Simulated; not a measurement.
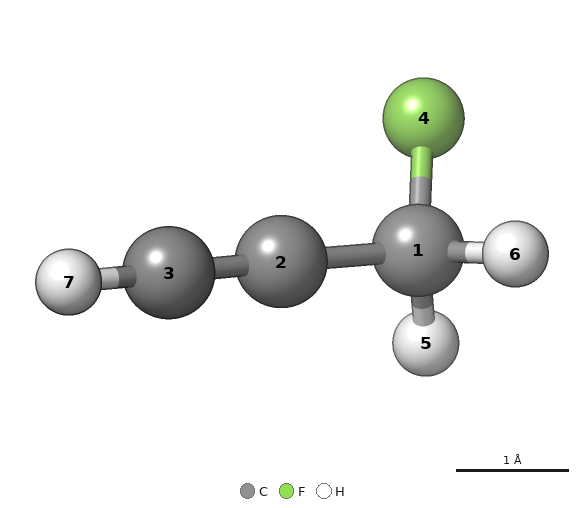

Orthographic view with a scale bar. The computed structure is the end point of a PBE0-D4/def2-TZVP optimisation. No frequency run is at hand to confirm it as a minimum.

Write Cartesian coordinates in Å in the frame of the picture: x to the right, y up, z towards the viewer, origin at the mean of the atomic positions.

```xyz
7
C3H3F
C    0.80   0.04  -0.49
C   -0.43  -0.06   0.28
C   -1.43  -0.16   0.93
F    0.85   1.22  -1.20
H    0.87  -0.79  -1.20
H    1.67   0.01   0.17
H   -2.33  -0.25   1.50
```

Time and hardware: the PBE0-D4/def2-TZVP run behind this (7 atoms in its input) needed 12 s of wall time on 2 threads of Arm Neoverse V2. The host was shared, and the program was a development build.
